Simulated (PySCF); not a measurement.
C6H7N, SMILES `Nc1ccccc1`.

Level of theory: CAM-B3LYP/6-311G** (PySCF), at a geometry from GFN2-xTB. No frequency check shows the geometry to be a minimum. Without diffuse functions Rydberg states are missing, so the states' numbers hold for this basis only.

Cartesian coordinates (Å):

```
N1      -2.3094   -0.0001    0.0722
C2      -0.9297    0.0001   -0.0008
C3      -0.2192   -1.2004   -0.0021
C4       1.1617   -1.1958   -0.0013
C5       1.8606   -0.0001   -0.0013
C6       1.1618    1.1957   -0.0013
C7      -0.2190    1.2005   -0.0021
H8      -2.7709   -0.8467   -0.2180
H9      -2.7708    0.8470   -0.2180
H10     -0.7621   -2.1354   -0.0025
H11      1.6970   -2.1344   -0.0039
H12      2.9402   -0.0001   -0.0029
H13      1.6973    2.1342   -0.0039
H14     -0.7618    2.1356   -0.0025
```

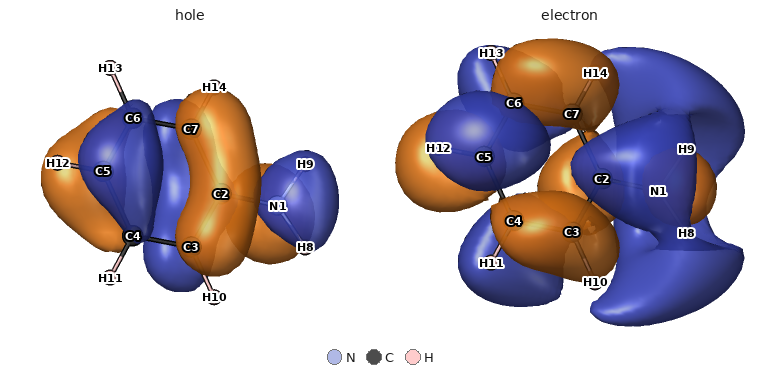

Leading natural transition orbital pair of S₃ (TDA singlet states); the surfaces enclose about 78 % of each orbital's density.

> Give its energy and the atoms that hole and electron lie on.

6.20 eV (200 nm), f = 0.097; the leading pair carries 78 %; hole on N1 (22 %), C3, C5 and C7 (14 % each) and C2 (12 %), electron on C2 (16 %), C5 (14 %) and C4 and C6 (11 % each) (shares are of the whole state, not of the leading pair alone); their centroids lie 0.2 Å apart. The HOMO–LUMO gap is 8.23 eV.

The PySCF run took 6.5 min on 1 thread of Intel(R) Xeon(R) Platinum 8375C CPU @ 2.90GHz (Ice Lake), on a shared host, peak memory 0.91 GiB.
